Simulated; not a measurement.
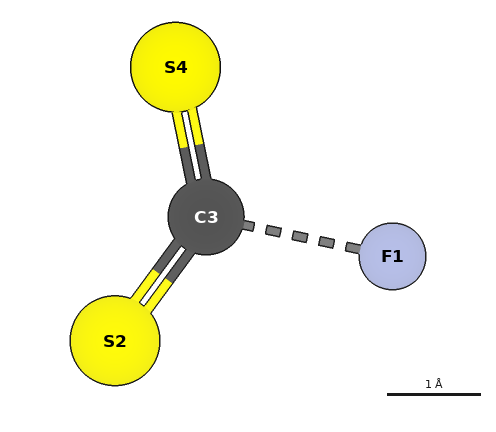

Two molecules or ions; the broken line marks their closest contact (measured against van der Waals radii). State: charge −1, singlet. Geometry: a pair of rigid molecules at a changed separation. Program: an electronic-structure code.

### Which two species are they?

F and CS2 (`S=C=S.[F-]`).

### How long is the contact?

F1···C3 is 2.07 Å.

Give the counterpoise-corrected interaction energy (kJ/mol, monomers kept as in the pair) with RHF-CCSD(T) (frozen core)/def2-TZVPPD; ωB97M-V/def2-TZVPPD.

```json
{"level": "RHF-CCSD(T) (frozen core)/def2-TZVPPD", "interaction energy (kJ/mol)": "−151.9"}
{"level": "ωB97M-V/def2-TZVPPD", "interaction energy (kJ/mol)": "−178.4"}
```

Time and hardware: 6 timed runs behind this took 4.5 to 25 s of wall time each (median 11 s), on 2 threads of Intel Xeon Platinum 8259CL. The hosts were shared, and the program was a development build.
